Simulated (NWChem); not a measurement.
# One shape, several levels: C3H4BFO2 (SMILES COB1OC=C1F)

We compute a comparison of 3 runs (HF/STO-3G, HF/3-21G, B3LYP/6-31G*) of C3H4BFO2. 

Program for the calculation: NWChem 7.3.0.

### 1 The molecule

C3H4BFO2: 11 atoms, total charge 0, spin state singlet. SMILES: `COB1OC=C1F`. The shape is that of a PBE0-D4/def2-TZVP optimisation. This is one conformer, not always the lowest.

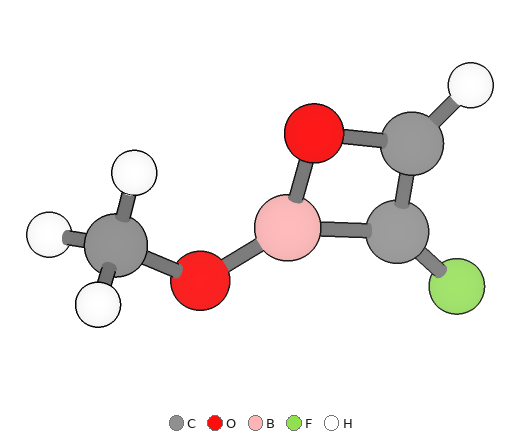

The structure, seen from a chosen angle (carbon grey, oxygen red, boron pink, fluorine green, hydrogen white).

### 2 Energy and forces at HF/STO-3G (run 1)

The input, c3h4bfo2.nw:

```
start c3h4bfo2
title "C3H4BFO2"
memory stack 880 mb heap 220 mb global 1100 mb

geometry units atomic noautosym nocenter noautoz
   C   -0.13246980  -3.31212298  -2.15126422
   O   -0.43463701  -0.64099510  -2.20606628
   B   -0.10563569   0.73831600  -0.14569788
   O    0.55614640  -0.06179404   2.32889848
   C    0.42802297   2.55982301   2.99049159
   C   -0.19615357   3.55457484   0.77119723
   F   -0.61983017   5.90048085   0.03231432
   H   -1.90730058  -4.17799549  -2.73972494
   H    1.34699678  -3.82556157  -3.49051312
   H    0.37435475  -3.97503890  -0.26569549
   H    0.81447196   3.13297694   4.91461073
end

basis spherical bse
   * library STO-3G
end

scf
   thresh 1e-08
   maxiter 80
   noprint "final vectors analysis"
end

task scf gradient
```

Run with:

```bash
$ nwchem c3h4bfo2.nw > c3h4bfo2.out
```

The program printed:

```text
[...]
  functions       =    39
[...]
  wavefunction    = RHF
[...]
         Total SCF energy =   -384.662329663456
      One-electron energy =  -1080.253959693265
      Two-electron energy =    419.668102642030
 Nuclear repulsion energy =    275.923527387779
        Time for solution =      2.7s
[...]
                         RHF ENERGY GRADIENTS
    atom               coordinates                        gradient
                 x          y          z           x          y          z
   1 C      -0.132470  -3.312123  -2.151264   -0.000753  -0.000318  -0.003480
   2 O      -0.434637  -0.640995  -2.206066    0.002230  -0.017798   0.001266
   3 B      -0.105636   0.738316  -0.145698    0.000670   0.012745   0.008967
   4 O       0.556146  -0.061794   2.328898   -0.000139   0.011358   0.004575
   5 C       0.428023   2.559823   2.990492    0.000371  -0.010748  -0.003492
   6 C      -0.196154   3.554575   0.771197   -0.007317   0.026877  -0.018886
   7 F      -0.619830   5.900481   0.032314    0.005616  -0.027181   0.011496
   8 H      -1.907301  -4.177995  -2.739725    0.001568   0.003947   0.000466
   9 H       1.346997  -3.825562  -3.490513   -0.001983   0.003556   0.001288
  10 H       0.374355  -3.975039  -0.265695   -0.000493   0.003734  -0.000373
  11 H       0.814472   3.132977   4.914611    0.000229  -0.006172  -0.001828
[...]
```

It took 3.9 s on 1 thread of Intel Xeon 6975P-C (Granite Rapids), shared host; peak memory 0.097 GiB.

### 3 Energy and gradient at HF/3-21G (run 2)

The input, run.py:

```python
from ase import Atoms
from ase.calculators.nwchem import NWChem

mol = Atoms(['C', 'O', 'B', 'O', 'C', 'C', 'F', 'H', 'H', 'H', 'H'], positions=[
    [-0.070100, -1.752700, -1.138400],
    [-0.230000, -0.339200, -1.167400],
    [-0.055900, 0.390700, -0.077100],
    [0.294300, -0.032700, 1.232400],
    [0.226500, 1.354600, 1.582500],
    [-0.103800, 1.881000, 0.408100],
    [-0.328000, 3.122400, 0.017100],
    [-1.009300, -2.210900, -1.449800],
    [0.712800, -2.024400, -1.847100],
    [0.198100, -2.103500, -0.140600],
    [0.431000, 1.657900, 2.600700],
])

calc = NWChem(
    label='c3h4bfo2',
    theory='scf',
    memory='2200 mb',
    basis='3-21G',
    basispar='spherical bse',
    scf={'nopen': '0', 'rhf': None, 'thresh': '1e-08', 'maxiter': '80'},
)
mol.calc = calc

forces = mol.get_forces()
e = mol.get_potential_energy()
print(f"E = {e:.6f} eV")
print("forces (eV/A):")
for s, f in zip(mol.symbols, forces):
    print(f"{s:2s} {f[0]:10.5f} {f[1]:10.5f} {f[2]:10.5f}")
print("dipole (e A):", mol.get_dipole_moment().round(4))
```

Run with:

```bash
$ export ASE_NWCHEM_COMMAND="nwchem PREFIX.nwi > PREFIX.nwo"
$ python run.py
```

The program printed:

```text
E = -10548.186832 eV
forces (eV/A):
C     0.10593   -1.79880   -0.37919
O    -0.10824    0.50733   -0.22713
B    -0.28894    0.48748   -1.01970
O     0.14542   -1.02361    0.15519
C     0.08901    1.96659    1.29805
C     0.42896   -1.39421    1.19063
F    -0.18651    0.98802   -0.34062
H     0.35080    0.15164    0.12336
H    -0.28508    0.08300    0.26991
H    -0.09868    0.13997   -0.36299
H    -0.15272   -0.10747   -0.70752
dipole (e A): [ 0.0649 -0.4352  0.0762]
```

The calculator wrote c3h4bfo2.nwi:

```
title "c3h4bfo2"

permanent_dir c3h4bfo2

scratch_dir c3h4bfo2

start c3h4bfo2

geometry units angstrom nocenter noautosym noautoz
  C  -7.0099999999999996e-02 -1.7526999999999999e+00 -1.1384000000000001e+00
  O  -2.3000000000000001e-01 -3.3920000000000000e-01 -1.1674000000000000e+00
  B  -5.5899999999999998e-02 3.9069999999999999e-01 -7.7100000000000002e-02
  O  2.9430000000000001e-01 -3.2700000000000000e-02 1.2323999999999999e+00
  C  2.2650000000000001e-01 1.3546000000000000e+00 1.5825000000000000e+00
  C  -1.0380000000000000e-01 1.8810000000000000e+00 4.0810000000000002e-01
  F  -3.2800000000000001e-01 3.1223999999999998e+00 1.7100000000000001e-02
  H  -1.0093000000000001e+00 -2.2109000000000001e+00 -1.4498000000000000e+00
  H  7.1279999999999999e-01 -2.0244000000000000e+00 -1.8471000000000000e+00
  H  1.9810000000000000e-01 -2.1034999999999999e+00 -1.4060000000000000e-01
  H  4.3099999999999999e-01 1.6578999999999999e+00 2.6006999999999998e+00
end

memory 2200 mb

basis spherical bse noprint
   * library 3-21G
end

scf
  nopen 0
  rhf
  thresh 1e-08
  maxiter 80
end

task scf gradient
```

c3h4bfo2.nwo:

```text
Northwest Computational Chemistry Package (NWChem) 7.3.0
             --------------------------------------------------------

           Job information
           ---------------

    nwchem branch   = 7.3.0
    use scalapack   = T
    input           = c3h4bfo2.nwi
    prefix          = c3h4bfo2.
    data base       = c3h4bfo2/c3h4bfo2.db
    status          = startup
    nproc           =        1

           Memory information
           ------------------

    heap     =     72089600 doubles =      550.0 Mbytes
    stack    =     72089597 doubles =      550.0 Mbytes
    global   =    144179200 doubles =     1100.0 Mbytes (distinct from heap & stack)
    total    =    288358397 doubles =     2200.0 Mbytes
    verify   = yes
    hardfail = no

[... 132 lines left out ...]
 Total energy =    -389.813711
[... 1 line left out ...]
 2-e energy   =     412.020181
[... 8 lines left out ...]
 Convergence threshold     :          1.000E-08
[... 13 lines left out ...]
       Final RHF  results
[... 3 lines left out ...]
      One-electron energy =  -1079.941473454594
[... 1 line left out ...]
 Nuclear repulsion energy =    275.923547233387
[... 44 lines left out ...]
                       ROHF Final Molecular Orbital Analysis
[... 280 lines left out ...]
                         RHF ENERGY GRADIENTS

    atom               coordinates                        gradient
                 x          y          z           x          y          z
   1 C      -0.132470  -3.312123  -2.151264   -0.002060   0.034981   0.007374
   2 O      -0.434637  -0.640995  -2.206066    0.002105  -0.009866   0.004417
   3 B      -0.105636   0.738316  -0.145698    0.005619  -0.009480   0.019830
[... 7 lines of this table left out ...]
  11 H       0.814472   3.132977   4.914610    0.002970   0.002090   0.013759

                 ----------------------------------------
                 |  Time  |  1-e(secs)   |  2-e(secs)   |
                 ----------------------------------------
                 |  CPU   |       0.00   |       0.70   |
                 ----------------------------------------
                 |  WALL  |       0.00   |       0.70   |
                 ----------------------------------------

 Task  times  cpu:        4.8s     wall:        4.8s
 Total times  cpu:        4.8s     wall:        4.8s
```

Wall time 6 s (1 thread of Intel Xeon 6975P-C (Granite Rapids), shared host); peak memory 0.096 GiB.

### 4 Energy and gradient at B3LYP/6-31G(d) (Cartesian functions) (run 3)

The input, struct.nw:

```
START struct
TITLE "C3H4BFO2"
memory stack 880 mb heap 220 mb global 1100 mb
charge 0

GEOMETRY noautosym nocenter noautoz
C     -0.070100    -1.752700    -1.138400
O     -0.230000    -0.339200    -1.167400
B     -0.055900     0.390700    -0.077100
O      0.294300    -0.032700     1.232400
C      0.226500     1.354600     1.582500
C     -0.103800     1.881000     0.408100
F     -0.328000     3.122400     0.017100
H     -1.009300    -2.210900    -1.449800
H      0.712800    -2.024400    -1.847100
H      0.198100    -2.103500    -0.140600
H      0.431000     1.657900     2.600700
END

BASIS cartesian
* library 6-31G*
END

DFT
xc b3lyp
grid fine
convergence energy 1e-08
maxiter 100
mulliken
noprint "final vectors analysis"
END

TASK dft gradient
```

Run with:

```bash
$ nwchem struct.nw > struct.out
```

The program printed:

```text
[...]
          Wavefunction type:  closed shell.
          No. of atoms     :    11
          No. of electrons :    52
[...]
          Charge           :     0
          Spin multiplicity:     1
[...]
          AO basis - number of functions:   113
[...]
              XC Information
              --------------
                         B3LYP Method XC Potential
                     Hartree-Fock (Exact) Exchange  0.200
                        Slater Exchange Functional  0.800 local
                    Becke 1988 Exchange Functional  0.720 non-local
              Lee-Yang-Parr Correlation Functional  0.810
                  VWN I RPA Correlation Functional  0.190 local
[...]
 d= 0,ls=0.0,diis     1   -391.7301726242 -6.68D+02  1.30D-02  1.24D+00     3.5
[...]
 d= 0,ls=0.0,diis    11   -391.8614991264 -1.05D-09  3.66D-07  3.17D-09    27.0
         Total DFT energy =     -391.861499126422
      One electron energy =    -1084.014208001804
           Coulomb energy =      465.787346820608
    Exchange-Corr. energy =      -49.558185178613
 Nuclear repulsion energy =      275.923547233388
[...]
  wavefunction    = closed shell
                         DFT ENERGY GRADIENTS
    atom               coordinates                        gradient
                 x          y          z           x          y          z
   1 C      -0.132470  -3.312123  -2.151264   -0.000616   0.004819  -0.000475
   2 O      -0.434637  -0.640995  -2.206066    0.001553  -0.003341   0.005092
   3 B      -0.105636   0.738316  -0.145698   -0.000115  -0.000864  -0.000766
   4 O       0.556146  -0.061794   2.328898   -0.001348   0.010012  -0.001220
   5 C       0.428023   2.559823   2.990491   -0.001529  -0.005302  -0.009109
   6 C      -0.196154   3.554575   0.771197    0.000336   0.003864   0.003291
   7 F      -0.619830   5.900480   0.032314    0.002203  -0.012027   0.003858
   8 H      -1.907300  -4.177995  -2.739725    0.001726   0.001153   0.000716
   9 H       1.346997  -3.825561  -3.490513   -0.001445   0.000805   0.001451
  10 H       0.374355  -3.975039  -0.265695   -0.000400   0.000967  -0.001269
  11 H       0.814472   3.132977   4.914610   -0.000366  -0.000087  -0.001569
[...]
```

It took 34 s on 1 thread of Intel Xeon 6975P-C (Granite Rapids), shared host; peak memory 0.12 GiB.

### 5 All runs side by side

```
run                               level  Cartesian functions  iteration cap  energy (Eh)  dipole moment (D)  largest force (eV/Å)  wall time
  1                           HF/STO-3G                   no             80  -384.662330               1.54                 1.731      3.9 s
  2                            HF/3-21G                   no             80  -387.638719               2.14                 2.358        6 s
  3  B3LYP/6-31G* (Cartesian functions)                  yes            100  -391.861499               1.72                 0.659       34 s
```

### 6 Outcome

| quantity | value |
| --- | --- |
| run 3: total energy | -391.86150 Eh |
| run 3: dipole moment | 1.72 D |
| run 3: largest force on an atom | 0.659 eV/Å |

In words: The dipole moment (its size) runs from 1.54 D (HF/STO-3G) to 2.14 D (HF/3-21G). In run 1 the basis is minimal, so the values are rough. All runs together took 44 s, the longest 34 s.
